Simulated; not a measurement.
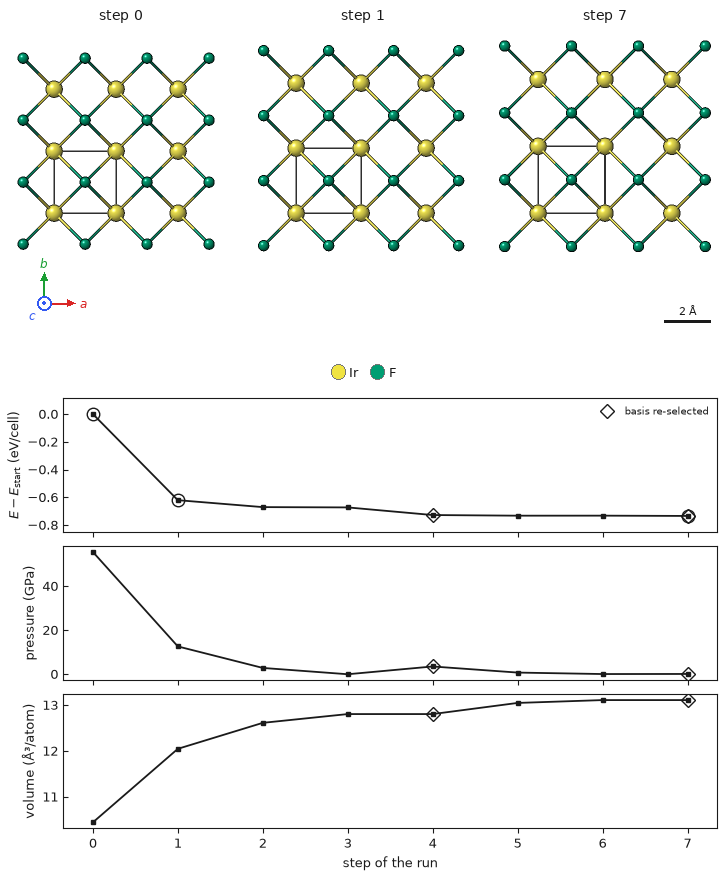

Frames of a relaxation of solid IrF (a generated structure, set up in Pm-3m) (coarse preliminary run), marked on the history of the run. The picture is a ball-and-stick view of the cell of the calculation, repeated 2 × 2 × 1 with one cell outlined, seen along the c axis.

Computed with an electronic-structure code, DFT PBE, scalar-relativistic, plane waves, PAW.

Input file:
```yaml
crystal:
  lattice:
    - [2.75386565, 0.0, 0.0]
    - [0.0, 2.75386565, 0.0]
    - [0.0, 0.0, 2.75386565]
  atoms:
    - { symbol: Ir, position: [0.0, 0.0, 0.0], spin: 1.0 }
    - { symbol: F, position: [0.5, 0.5, 0.5] }
basis:
  ecutwfc: 420
kpoints:
  mp_grid: { grid: [6, 6, 6] }
hamiltonian:
  xc: pbe
scf:
  occupations: { method: gaussian, width: 0.1 }
  lower_state_search: "off"
output:
  forces: true
  stress: true
  eigenvalues: true
  populations: true
magnetization:
  spin_polarized: true
relax:
  adjacent_minimum: "off"
  f_tol: 0.04
  max_steps: 70
  cell: { stress_tol: 0.4 }
```

Command:
```bash
dft run input.yaml --threads 1 --pin off --max-ram 2560MiB --backend cpu --events-out ev --progress --plain --runs-dir out
```

What happens along the run?

Answer. The energy falls by 0.735 eV per cell of the calculation in 5 accepted moves (7 points after the start). All forces vanish by symmetry, so only the cell relaxes. The pressure goes from 55.52 to 0.06 GPa. The SCF was repeated twice at an unchanged geometry on a basis and grid sized afresh for the cell, which shifted the energy by 55.0 meV per cell of the calculation at most. The atoms keep their places relative to the cell (all moves are under 0.005 Å). The volume changes by +25.5 %, with a = b = c 2.754 → 2.971 Å (+7.9 %). Among the contacts that change: Ir1–Ir1 2.754 → 2.971 Å, Ir1–F2 2.385 → 2.573 Å. The space group stays Pm-3m (No. 221). Energy changes below include the shifts from bases selected anew. From step 0 to 1: volume +15.3 %, energy −0.621 eV per cell of the calculation. From step 1 to 7: volume +8.8 %, energy −0.114 eV per cell of the calculation.

Limits of the set-up: the k-point mesh may be coarse for a cell with partly filled bands.

The PBE cell relaxation behind this (2 atoms in its input) took 8.4 s (wall time) on one thread of Arm Neoverse V2, with a peak memory of 0.27 GiB. The host was shared, so the time is rough. The program was a development build.
